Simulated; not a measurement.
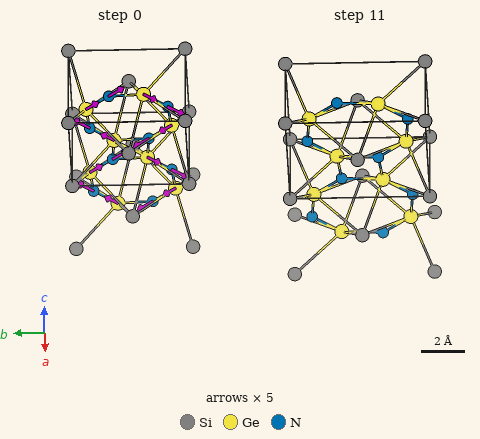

The structure of crystalline SiGe2N2 (built on the LaB2C2 type) (coarse preliminary run) before (left) and after (right) a relaxation, at one scale. The purple arrows give the displacements (the part carried along by the change of the cell is left out), 5 times their true length.

Style: ball-and-stick. Shown: the cell of the calculation, repeated 2 × 1 × 1 with one cell outlined, from a free direction.

Case: LaB2C2 type (P4/mbm, No. 127).

These are results of DFT PBE, scalar-relativistic, plane waves, PAW, not measurements. Settings: plane-wave cutoff 420 eV; k-point mesh 4 × 4 × 4; occupations gaussian; smearing width 0.1 eV; no spin polarisation; cell and atoms relaxed; force threshold 0.04 eV/Å; at most 70 steps.

Summarise the run.

The energy falls by 1657 meV per atom in 9 accepted moves (11 points after the start). The largest force component goes from 3.2 to 0.026 eV/Å. Pressure: 91.82 GPa at the start and 0.12 GPa at the end. The SCF was repeated twice at an unchanged geometry on a basis and grid sized afresh for the cell, which shifted the energy by 44.8 meV per atom at most. The largest moves relative to the cell, 0.23 Å, are those of N atoms. By element the largest moves are N 0.23 Å, Ge 0.19 Å. Si stays in place. Cell: a = b 5.497 → 6.583 Å (+19.8 %), c 4.028 → 3.321 Å (−17.6 %). Volume +18.3 %. Near-neighbour distances that change, for instance: Ge–Ge 2.156 → 2.957 Å, Ge–N 1.564 → 1.912 Å, Ge–N 1.647 → 1.946 Å, Ge–Si 2.929 → 2.982 Å. Among the angles between lasting bonds that change: N–Ge–N 98.2° → 81.1°, Ge–N–Ge 81.8° → 98.9°, N–Ge–N 130.9° → 139.4°. The space group stays P4/mbm (No. 127).

Limits of the set-up: the k-point mesh may be coarse for a cell with partly filled bands.

Cost: the PBE cell relaxation behind this (10 atoms in its input) needed 2 min of wall time on one thread of Arm Neoverse V2, with a peak memory of 0.44 GiB. The command was `dft run input.yaml --threads 1 --pin off --max-ram 2560MiB --backend cpu --events-out ev --progress --plain --runs-dir out`. The host was shared, so the time is rough. The program was a development build.
